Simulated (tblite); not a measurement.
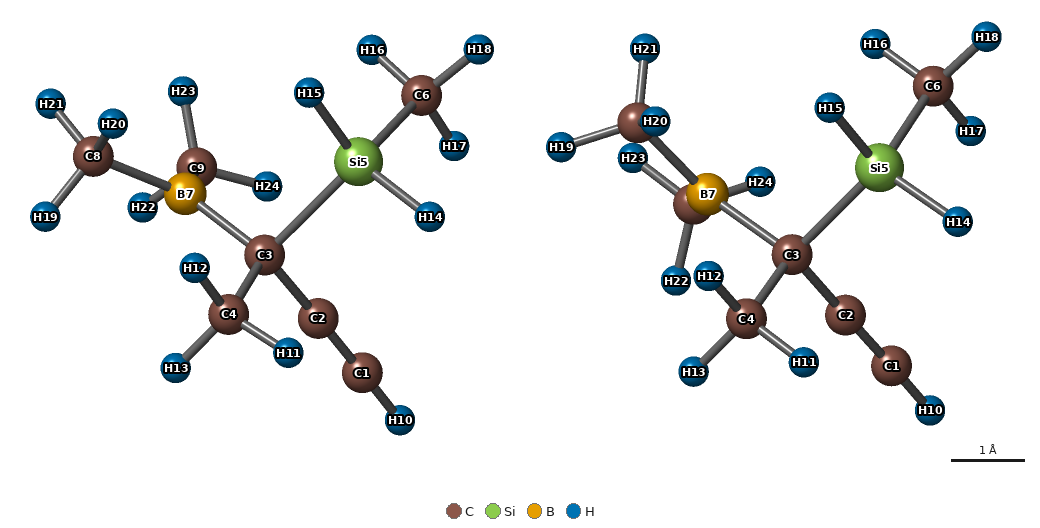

Two geometries of C7H15BSi, drawn at one scale. One is the start of a relaxation, the other its converged end. The picture is a ball-and-stick view, seen at a tilt.

Method: GFN2-xTB geometry optimisation, gas phase (tblite). 

Question: Which of the two is the end point?

Answer: The left one is the relaxed one. After 190 geometry steps the energy has fallen by 0.302 eV. H23 moves most after the best rigid fit: 1.35 Å. By element the largest moves are H 1.35 Å, C 0.60 Å, Si 0.15 Å, B 0.04 Å. Some distances before and after: C3–Si5 1.873 → 1.944 Å, C3–B7 1.631 → 1.573 Å, C4–H13 1.126 → 1.089 Å, C4–H11 1.115 → 1.089 Å. Bond angles that change, for instance: C4–C3–B7 109.7° → 115.6°, B7–C8–H21 109.3° → 113.5°, Si5–C3–B7 109.4° → 105.6°. Among other motions, groups turn about B7–C9 by about 50°, B7–C8 by about 50°, C3–B7 by about 30°. The run took 3.2 s on 1 thread of Arm Neoverse N1 (shared host).
